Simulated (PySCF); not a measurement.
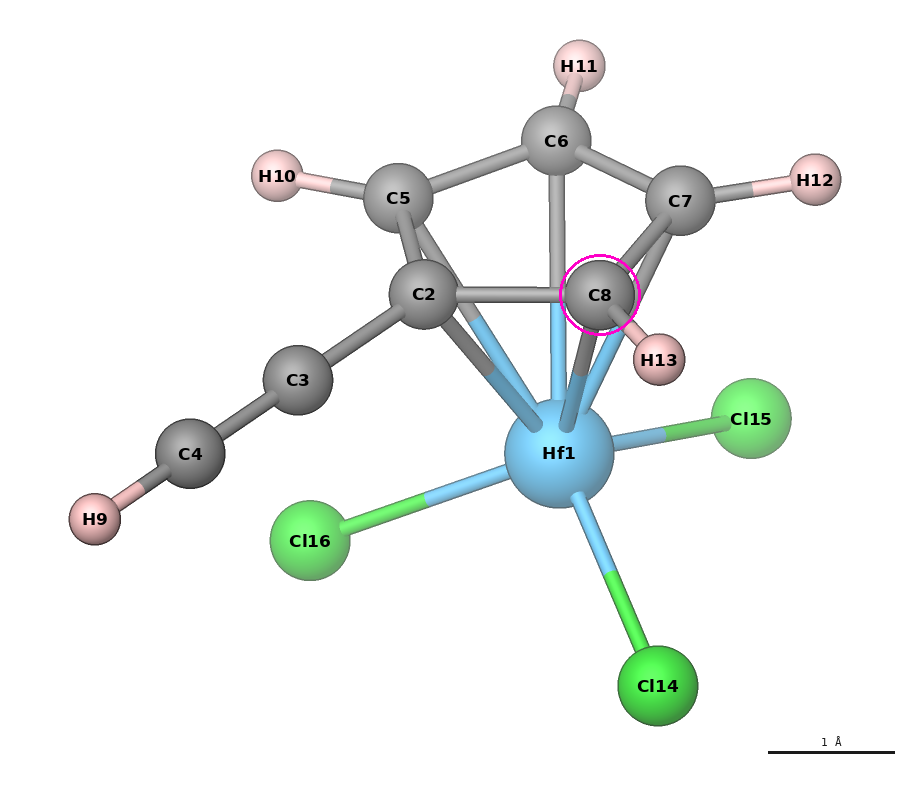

Orthographic view. Depth is shown by fading: the farther an atom, the more it takes the colour of the background. The species is neutral and a spin singlet. Computed geometry: PBE0-D3(BJ)/def2-SVP optimisation. No frequency run is at hand to confirm it as a minimum.

> Name the neighbours of the circled atom.

The circled atom is C8; it is bonded to Hf1, C2, C7, H13.

> Of C6 and H11, which is nearer the viewer?

C6; the bond to H11 points away from the viewer, so it looks shorter than its 1.09 Å.

> Which atom is nearest the viewer?

H9, 2.7 Å in front of the mean position.

> Which two atoms are farthest apart in space?

H9 and Cl15, 7.67 Å.

The PBE0-D3(BJ)/def2-SVP geometry optimisation behind this (16 atoms in its input) took 8.7 min of wall time on one thread of AMD EPYC, with a peak memory of 1.2 GiB. The host was shared with other jobs, which can slow a run.
